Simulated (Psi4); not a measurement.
**Run report: SiH₂ClO, single-point calculation (part 1 of 2)**

System: SiH₂ClO, multiplicity 2, SMILES O[SiH]Cl.
Method: HF/CBS, UHF (Psi4 1.11).

The geometry comes from this level: PBE0-D4/def2-TZVP.

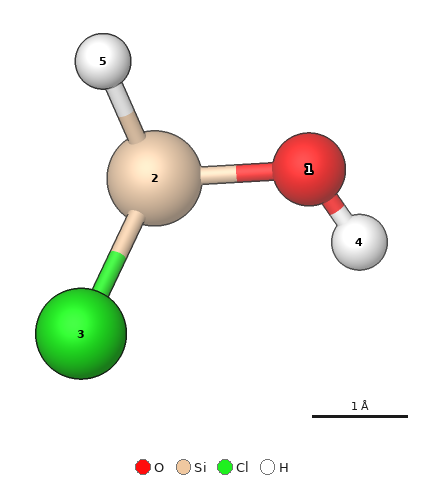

*The structure as given in the input (ball-and-stick view, seen at a tilt; atoms are numbered from 1 in the order of the input).*

Bond lengths as drawn: Cl–Si 2.07 Å, H–O 0.96 Å, H–Si 1.49 Å and O–Si 1.64 Å.

## The input (job.dat)
```
memory 1.6 GB

molecule system {
  0 2
  O     -0.806100    -0.432000    -0.746500
  Si    -0.092300     0.479800     0.414000
  Cl     1.606600    -0.440800     1.143600
  H     -1.024100    -1.343200    -0.540000
  H      0.316000     1.736300    -0.271100
  symmetry c1
}

set {
  reference                 uhf
  scf_type                  df
  freeze_core               true
  s_orthogonalization       canonical
  orbital_optimizer_package ooo
}

energy_value = energy('scf/cc-pv[dtq]z')
```

Machine: 1 thread of INTEL XEON PLATINUM @ 2.30GHz (Emerald Rapids), 24 GiB of memory available, shared host.

Run as:
```bash
psi4 -i job.dat -o job.out -n 1
```

## Output
```
Psi4 1.11 release

  //>>>>>>>>>>>>>>>>>>>>>>>>>>>>>>>>>>>//
  //          CBS Computations         //
  //<<<<<<<<<<<<<<<<<<<<<<<<<<<<<<<<<<<//

    -----------------------------------------------------------------------
                               Psi4 1.11 release

    h
    h
    h

    -----------------------------------------------------------------------

    Memory:     1.5 GiB
    Threads:    1
                ecpint, einsums, f̶o̶r̶t̶e̶, gauxc, gcp, g̶d̶m̶a̶, geometric, g̶p̶u̶_̶d̶f̶c̶c̶,
                i̶n̶t̶e̶g̶r̶a̶t̶o̶r̶x̶x̶, i̶p̶i̶, libefp, m̶d̶i̶, m̶p̶2̶d̶, m̶r̶c̶c̶, ooo,
                o̶p̶e̶n̶f̶e̶r̶m̶i̶o̶n̶p̶s̶i̶4̶, pcmsolver, p̶s̶i̶4̶f̶o̶c̶k̶c̶i̶, p̶s̶i̶x̶a̶s̶,
                p̶y̶e̶i̶n̶s̶u̶m̶s̶, r̶e̶s̶p̶, s̶i̶m̶i̶n̶t̶, s̶n̶s̶m̶p̶2̶,
                v̶2̶r̶d̶m̶_̶c̶a̶s̶s̶c̶f̶

   => Loading Basis Set <=

    Name: CC-PVQZ
    Role: ORBITAL
    Keyword: BASIS

         ---------------------------------------------------------
                                   SCF
                              UHF Reference
                        1 Threads,   1525 MiB Core
         ---------------------------------------------------------

  ==> Geometry <==

    Molecular point group: c1
    Full point group: C1

    Geometry (in Bohr), charge = 0, multiplicity = 2:

       Center              X                  Y                   Z               Mass
    ------------   -----------------  -----------------  -----------------  -----------------
         O           -2.456812229309    -0.617843527237    -2.316725097807    15.994914619570
         SI          -1.107925720957     1.105208753956    -0.123697929213    27.976926534650
         CL           2.102529993583    -0.634473117141     1.255046251921    34.968852682000
         H           -2.868772524659    -2.339761972754    -1.926496652899     1.007825032230
         H           -0.336350543933     3.479649630594    -1.418349297764     1.007825032230

  Running in c1 symmetry.

  Rotational constants: A =      0.75516  B =      0.13693  C =      0.11878 [cm^-1]
  Rotational constants: A =  22639.08095  B =   4105.17035  C =   3560.94720 [MHz]
  Nuclear repulsion =  141.009384922701543

  Charge       = 0
  Multiplicity = 2
  Electrons    = 41
  Nalpha       = 21
  Nbeta        = 20

  ==> Algorithm <==

  SCF Algorithm Type is DF.
  DIIS enabled.
  MOM disabled.
  Fractional occupation disabled.
  Guess Type is SAD.
  Energy threshold   = 1.00e-06
  Density threshold  = 1.00e-06
  Integral threshold = 1.00e-12

  ==> Primary Basis <==

  Basis Set: CC-PVQZ
    Blend: CC-PVQZ
    Number of shells: 69
    Number of basis functions: 233
    Number of Cartesian functions: 288
    Spherical Harmonics?: true
    Max angular momentum: 4

   => Loading Basis Set <=

    Name: (CC-PVQZ AUX)
    Role: JKFIT
    Keyword: DF_BASIS_SCF

  ==> Integral Setup <==

  DFHelper Memory: AOs need 0.215 GiB; user supplied 1.118 GiB.
  SCF_SUBTYPE=INCORE selected. In-core MEM_DF algorithm will be used.
  Using in-core AOs.

  ==> MemDFJK: Density-Fitted J/K Matrices <==

    J tasked:                   Yes
    K tasked:                   Yes
    wK tasked:                   No
    Memory [MiB]:              1144
    Algorithm:                 Core
    Schwarz Cutoff:           1E-12
    Mask sparsity (%):       2.2583
    Fitting Condition:        1E-10

   => Auxiliary Basis Set <=

  Basis Set: (CC-PVQZ AUX)
    Blend: CC-PVQZ-JKFIT
    Number of shells: 134
    Number of basis functions: 504
    Number of Cartesian functions: 656
    Spherical Harmonics?: true
    Max angular momentum: 5

    Using canonical orthogonalization.
  Minimum eigenvalue in the overlap matrix is 1.6187733560E-04.
  Reciprocal condition number of the overlap matrix is 2.5408829011E-05.

  ==> Pre-Iterations <==

  SCF Guess: Superposition of Atomic Densities via on-the-fly atomic UHF (no occupation information).

   -------------------------
    Irrep   Nso     Nmo
   -------------------------
     A        233     233
   -------------------------
    Total     233     233
   -------------------------

  ==> Iterations <==

                           Total Energy        Delta E     RMS |[F,P]|

   @DF-UHF iter SAD:  -823.91295453427506   -8.23913e+02   0.00000e+00
   @DF-UHF iter   1:  -824.50414657852627   -8.24504e+02   2.05289e-03 ADIIS+DIIS
   @DF-UHF iter   2:  -824.56613404180393   -6.19875e-02   1.38609e-03 EDIIS+DIIS
   @DF-UHF iter   3:  -824.60090312537193   -3.47691e-02   1.66009e-04 ADIIS+DIIS
   @DF-UHF iter   4:  -824.60264079025569   -1.73766e-03   5.51256e-05 DIIS
   @DF-UHF iter   5:  -824.60288039520481   -2.39605e-04   1.78933e-05 DIIS
   @DF-UHF iter   6:  -824.60291119656335   -3.08014e-05   6.89709e-06 DIIS
   @DF-UHF iter   7:  -824.60291618064525   -4.98408e-06   3.01664e-06 DIIS
   @DF-UHF iter   8:  -824.60291707647900   -8.95834e-07   1.26215e-06 DIIS
   @DF-UHF iter   9:  -824.60291724931494   -1.72836e-07   5.58064e-07 Converged
  Energy and wave function converged.

  ==> Post-Iterations <==

   @Spin Contamination Metric:   5.090326978E-03
   @S^2 Expected:                7.500000000E-01
   @S^2 Observed:                7.550903270E-01
   @S   Expected:                5.000000000E-01
   @S   Observed:                5.000000000E-01

    Orbital Energies [Eh]
    ---------------------

    Alpha Occupied:

       1A   -104.831991     2A    -68.846127     3A    -20.582283
       4A    -10.559386     5A     -8.027460     6A     -8.024960
       7A     -8.024686     8A     -6.188225     9A     -4.299095
      10A     -4.291727    11A     -4.290525    12A     -1.371326
      13A     -1.102876    14A     -0.774857    15A     -0.650896
      16A     -0.591776    17A     -0.571962    18A     -0.524646
      19A     -0.483338    20A     -0.471131    21A     -0.348729

    Alpha Virtual:

      22A      0.097549    23A      0.112696    24A      0.146696
      25A      0.165141    26A      0.179739    27A      0.213331
      28A      0.240617    29A      0.259528    30A      0.274488
      31A      0.295865    32A      0.314311    33A      0.349847
      34A      0.380014    35A      0.389761    36A      0.418326
      37A      0.432279    38A      0.482141    39A      0.503185
      40A      0.529416    41A      0.568495    42A      0.575537
      43A      0.617400    44A      0.632302    45A      0.655997
      46A      0.662543    47A      0.706803    48A      0.737795
      49A      0.748746    50A      0.773489    51A      0.800786
      52A      0.823854    53A      0.825946    54A      0.863363
      55A      0.874156    56A      0.885502    57A      0.929327
      58A      0.954571    59A      0.978620    60A      1.040502
      61A      1.049304    62A      1.069083    63A      1.080109
      64A      1.109299    65A      1.120129    66A      1.166473
      67A      1.209298    68A      1.228547    69A      1.309781
      70A      1.402253    71A      1.446645    72A      1.503415
      73A      1.546219    74A      1.549900    75A      1.559075
      76A      1.570600    77A      1.586589    78A      1.595765
      79A      1.600747    80A      1.650320    81A      1.671321
      82A      1.693965    83A      1.727843    84A      1.744779
      85A      1.789070    86A      1.801687    87A      1.853392
      88A      1.881033    89A      1.925082    90A      1.978632
      91A      2.005905    92A      2.078456    93A      2.112245
      94A      2.123910    95A      2.166795    96A      2.211704
      97A      2.226530    98A      2.251024    99A      2.292295
     100A      2.298153   101A      2.353143   102A      2.364190
     103A      2.375928   104A      2.386568   105A      2.440430
     106A      2.454539   107A      2.461503   108A      2.492496
     109A      2.527781   110A      2.531839   111A      2.576072
     112A      2.595431   113A      2.634818   114A      2.687572
     115A      2.699850   116A      2.764119   117A      2.789205
     118A      2.868701   119A      2.882292   120A      2.915368
     121A      2.948281   122A      2.993414   123A      3.042213
     124A      3.049601   125A      3.129527   126A      3.201530
     127A      3.249801   128A      3.298083   129A      3.396642
     130A      3.459945   131A      3.505971   132A      3.566549
     133A      3.642118   134A      3.741841   135A      3.879514
     136A      3.938905   137A      3.940960   138A      3.974846
     139A      3.985749   140A      4.022176   141A      4.053303
     142A      4.088669   143A      4.132941   144A      4.159760
     145A      4.162831   146A      4.172317   147A      4.189246
     148A      4.202141   149A      4.222128   150A      4.317290
     151A      4.332829   152A      4.351027   153A      4.386533
     154A      4.435579   155A      4.440121   156A      4.470756
     157A      4.525535   158A      4.550766   159A      4.607537
     160A      4.757547   161A      4.781634   162A      4.836282
     163A      4.844561   164A      4.890574   165A      4.892886
     166A      5.030992   167A      5.200860   168A      5.492451
     169A      6.073561   170A      6.119773   171A      6.128863
     172A      6.142555   173A      6.170497   174A      6.216445
     175A      6.274875   176A      6.443895   177A      6.480777
     178A      6.633650   179A      6.734297   180A      6.760453
     181A      6.888364   182A      6.963616   183A      6.967709
     184A      7.433319   185A      7.510166   186A      7.590286
     187A      7.673762   188A      7.995730   189A      8.103832
     190A      8.112902   191A      8.180691   192A      8.206203
     193A      8.232843   194A      8.242419   195A      8.357523
     196A      8.409891   197A      8.461790   198A      8.531109
     199A      8.895701   200A      8.906759   201A      8.948157
     202A      9.026951   203A      9.066499   204A      9.324339
     205A      9.407660   206A      9.419307   207A      9.563602
     208A      9.607599   209A      9.620427   210A     10.124275
     211A     10.639535   212A     10.667043   213A     10.720200
     214A     11.255140   215A     11.337114   216A     11.358878
     217A     11.502253   218A     11.720894   219A     11.754434
     220A     11.794295   221A     11.910676   222A     12.101474
     223A     12.384209   224A     12.661123   225A     12.846686
     226A     12.928964   227A     13.066705   228A     14.422338
     229A     14.445758   230A     14.521616   231A     16.677289
     232A     23.794989   233A     43.461882

    Beta Occupied:

       1A   -104.830831     2A    -68.840434     3A    -20.578158
       4A    -10.558106     5A     -8.024701     6A     -8.024083
       7A     -8.022507     8A     -6.178726     9A     -4.288197
      10A     -4.287277    11A     -4.279171    12A     -1.359529
      13A     -1.093576    14A     -0.760351    15A     -0.625938
      16A     -0.571648    17A     -0.547360    18A     -0.504945
      19A     -0.471409    20A     -0.466102

    Beta Virtual:

      21A      0.042934    22A      0.108401    23A      0.124706
      24A      0.160253    25A      0.182620    26A      0.187945
      27A      0.239018    28A      0.253299    29A      0.269898
      30A      0.284600    31A      0.322306    32A      0.331096
      33A      0.359171    34A      0.386456    35A      0.394479
      36A      0.431799    37A      0.442177    38A      0.492042
      39A      0.512334    40A      0.537410    41A      0.575381
      42A      0.581987    43A      0.624786    44A      0.642289
      45A      0.664639    46A      0.669645    47A      0.712603
      48A      0.741833    49A      0.761698    50A      0.784500
      51A      0.816316    52A      0.837799    53A      0.848573
      54A      0.880395    55A      0.889301    56A      0.904391
      57A      0.941365    58A      0.971717    59A      0.998905
      60A      1.051776    61A      1.058403    62A      1.074657
      63A      1.090166    64A      1.119797    65A      1.128562
      66A      1.174585    67A      1.215851    68A      1.236293
      69A      1.316883    70A      1.413143    71A      1.457035
      72A      1.505078    73A      1.548808    74A      1.552146
      75A      1.562606    76A      1.574008    77A      1.591609
      78A      1.601053    79A      1.604510    80A      1.657000
      81A      1.675477    82A      1.701076    83A      1.732247
      84A      1.747380    85A      1.792671    86A      1.807648
      87A      1.858907    88A      1.887244    89A      1.931060
      90A      1.982253    91A      2.014530    92A      2.085393
      93A      2.122291    94A      2.131237    95A      2.176066
      96A      2.217813    97A      2.242401    98A      2.264148
      99A      2.303768   100A      2.310607   101A      2.359895
     102A      2.376579   103A      2.387423   104A      2.396775
     105A      2.447754   106A      2.465780   107A      2.470295
     108A      2.503295   109A      2.532330   110A      2.542732
     111A      2.584414   112A      2.602056   113A      2.641812
     114A      2.694233   115A      2.707142   116A      2.767409
     117A      2.794944   118A      2.876560   119A      2.886443
     120A      2.922499   121A      2.954329   122A      2.998035
     123A      3.045684   124A      3.053203   125A      3.133868
     126A      3.205555   127A      3.254894   128A      3.302558
     129A      3.401161   130A      3.464937   131A      3.508254
     132A      3.570057   133A      3.645982   134A      3.745015
     135A      3.882547   136A      3.940047   137A      3.942405
     138A      3.976519   139A      3.987547   140A      4.024909
     141A      4.055782   142A      4.091752   143A      4.135558
     144A      4.161425   145A      4.165145   146A      4.174319
     147A      4.190757   148A      4.204753   149A      4.224945
     150A      4.319838   151A      4.335037   152A      4.354088
     153A      4.388401   154A      4.438807   155A      4.444453
     156A      4.473505   157A      4.527727   158A      4.553899
     159A      4.610394   160A      4.761779   161A      4.785310
     162A      4.839660   163A      4.847308   164A      4.892452
     165A      4.895691   166A      5.033764   167A      5.202846
     168A      5.494724   169A      6.076934   170A      6.119895
     171A      6.131673   172A      6.144955   173A      6.174492
     174A      6.219080   175A      6.283363   176A      6.447026
     177A      6.483881   178A      6.637715   179A      6.736987
     180A      6.765566   181A      6.891756   182A      6.964350
     183A      6.968676   184A      7.433711   185A      7.511079
     186A      7.591239   187A      7.678716   188A      8.001560
     189A      8.104559   190A      8.116965   191A      8.182552
     192A      8.206831   193A      8.237151   194A      8.243656
     195A      8.361624   196A      8.414266   197A      8.465036
     198A      8.533384   199A      8.896534   200A      8.908683
     201A      8.952538   202A      9.028397   203A      9.070145
     204A      9.328321   205A      9.410342   206A      9.421821
     207A      9.567390   208A      9.610327   209A      9.622613
     210A     10.126016   211A     10.641030   212A     10.668573
     213A     10.725311   214A     11.258406   215A     11.339281
     216A     11.361672   217A     11.505391   218A     11.725347
     219A     11.758169   220A     11.797799   221A     11.913912
     222A     12.105765   223A     12.387030   224A     12.663815
     225A     12.851391   226A     12.934495   227A     13.072086
     228A     14.424251   229A     14.448193   230A     14.524070
     231A     16.678500   232A     23.796352   233A     43.464379

    Final Occupation by Irrep:
              A
    DOCC [    20 ]
    SOCC [     1 ]
    NA   [    21 ]
    NB   [    20 ]

  @DF-UHF Final Energy:  -824.60291724930528

   => Energetics <=

    Nuclear Repulsion Energy =            141.0093849227015426
    One-Electron Energy =               -1422.0535536837840027
    Two-Electron Energy =                 456.4412515117771250
    Total Energy =                       -824.6029172493051647
```

The Psi4 run behind this (5 atoms in its input) took 9 s on one thread of Intel Xeon Platinum 8581C (Emerald Rapids). The machine was shared, so the time is rough.
